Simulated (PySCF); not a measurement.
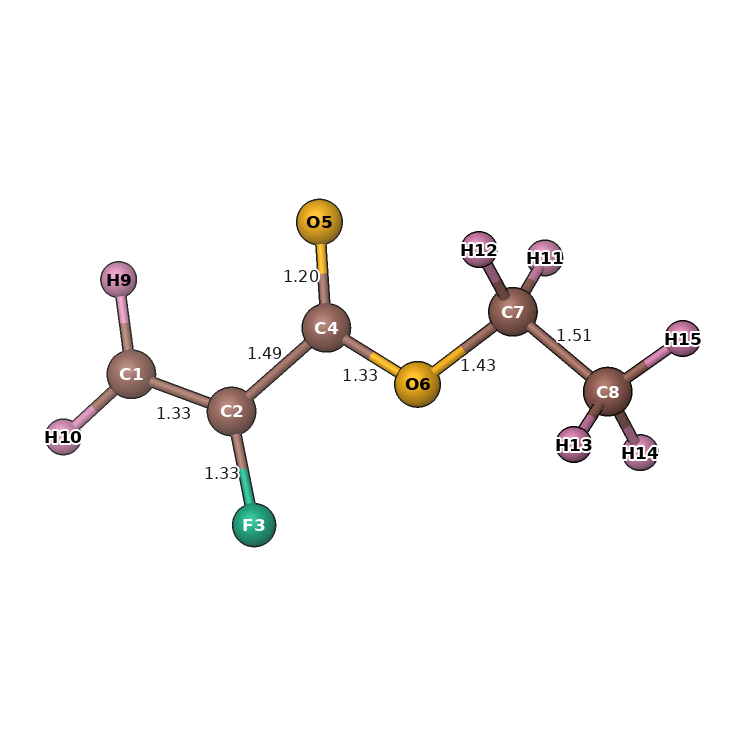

Bond lengths are marked in Å; every bond is drawn as one stick. Computed geometry: PBE0-D3(BJ)/def2-SVP optimisation. No frequency run is at hand to confirm it as a minimum.

### Assign a bond order to each marked bond.

C1–C2 double; C2–F3 single; C2–C4 single; C4–O5 double; C4–O6 single; O6–C7 single; C7–C8 single.

### Give the structure as SMILES.

C=C(F)C(=O)OCC

Cost: the PBE0-D3(BJ)/def2-SVP geometry optimisation behind this (15 atoms in its input) took 77 s of wall time on one thread (processor not recorded).
